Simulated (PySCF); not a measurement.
# NMR shielding calculation, with input and output: C₃H₅NOSSi

The run: NMR shielding calculation of C₃H₅NOSSi, SMILES [SiH3]Sc1ccno1. Method and program: GIAO PBE0/pcSseg-1 NMR shielding, non-relativistic, gas phase (PySCF 2.14.0).

The run did not end well. The geometry comes from this level: GFN2-xTB.

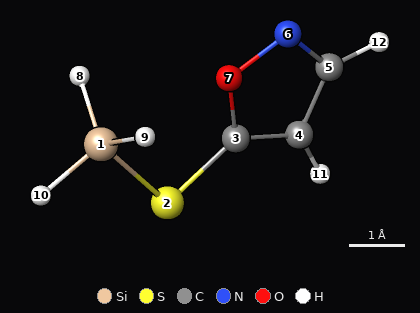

Fig. 1: The structure as given in the input (ball-and-stick view, seen at a tilt; atoms are numbered from 1 in the order of the input).

### The input
```
{"job": {"kind": "nmr", "xc": "PBE0", "basis": "pcSseg-1", "pop": true, "scf": {"conv": 0.001, "diis": false, "max_cycle": 100}}, "charge": 0, "multiplicity": 1}
Si     2.387591    -0.588642    -0.121166
S      1.065123     0.643970    -1.341178
C     -0.354086     0.381224    -0.401173
C     -1.646293     0.825799    -0.515990
C     -2.288053     0.228292     0.587505
N     -1.462841    -0.498216     1.288056
O     -0.247049    -0.410265     0.678507
H      1.863917    -1.943553    -0.173054
H      2.414163     0.009243     1.203459
H      3.635286    -0.425442    -0.851464
H     -2.052568     1.469227    -1.265188
H     -3.313991     0.307677     0.885659
```

The first line tells a small driver script what to run in PySCF; the rest is the geometry in Å.

Run on 1 CPU thread, shared host.

Run as:
```bash
OMP_NUM_THREADS=1 python <driver script> task.json out
```

### What the program printed
```
final grid: 106360 points
cycle   1  E = -934.3064587896  dE =  1.238e+00  |g| = 4.174e-01  |ddm| = 3.487e+00
cycle   2  E = -934.2902899135  dE =  1.617e-02  |g| = 5.145e-01  |ddm| = 7.006e-01
cycle   3  E = -934.2198113614  dE =  7.048e-02  |g| = 7.710e-01  |ddm| = 8.587e-01
cycle   4  E = -933.9814091518  dE =  2.384e-01  |g| = 1.342e+00  |ddm| = 1.396e+00
cycle   5  E = -933.4596348933  dE =  5.218e-01  |g| = 1.968e+00  |ddm| = 2.263e+00
cycle   6  E = -927.5671478295  dE =  5.892e+00  |g| = 4.981e+00  |ddm| = 7.411e+00
cycle   7  E = -884.7748878238  dE =  4.279e+01  |g| = 1.052e+01  |ddm| = 2.179e+01
cycle   8  E = -813.1335716702  dE =  7.164e+01  |g| = 1.404e+01  |ddm| = 3.378e+01
cycle   9  E = -591.9926788466  dE =  2.211e+02  |g| = 2.475e+01  |ddm| = 3.356e+01
cycle  10  E = -606.9171365468  dE = -1.492e+01  |g| = 2.935e+01  |ddm| = 1.268e+02
[... 80 cycles left out ...]
cycle  91  E = -390.5912577913  dE =  1.258e+02  |g| = 2.601e+01  |ddm| = 3.768e+01
cycle  92  E = -516.4331417529  dE = -1.258e+02  |g| = 3.457e+01  |ddm| = 3.768e+01
cycle  93  E = -390.5912577913  dE =  1.258e+02  |g| = 2.601e+01  |ddm| = 3.768e+01
cycle  94  E = -516.4331417529  dE = -1.258e+02  |g| = 3.457e+01  |ddm| = 3.768e+01
cycle  95  E = -390.5912577913  dE =  1.258e+02  |g| = 2.601e+01  |ddm| = 3.768e+01
cycle  96  E = -516.4331417529  dE = -1.258e+02  |g| = 3.457e+01  |ddm| = 3.768e+01
cycle  97  E = -390.5912577913  dE =  1.258e+02  |g| = 2.601e+01  |ddm| = 3.768e+01
cycle  98  E = -516.4331417529  dE = -1.258e+02  |g| = 3.457e+01  |ddm| = 3.768e+01
cycle  99  E = -390.5912577913  dE =  1.258e+02  |g| = 2.601e+01  |ddm| = 3.768e+01
cycle 100  E = -516.4331417529  dE = -1.258e+02  |g| = 3.457e+01  |ddm| = 3.768e+01
SCF not converged, last energy = -516.4331417529
```

### What the run reported

| quantity | value |
| --- | --- |
| outcome | not converged |
| total energy | −516.433142 hartree |
| HOMO | −145.14 eV |
| LUMO | −141.93 eV |
| dipole moment | 485.66 D |
| wall time | 64 s |
| peak memory | 0.67 GiB |

### What went wrong

Some settings of this run were drawn to be unusual or wrong. The run did not converge. At least one of its steps failed, so the values that rest on that step are not results.

Hardware used: one thread of Intel Xeon 6975P-C. The machine was shared with other jobs.
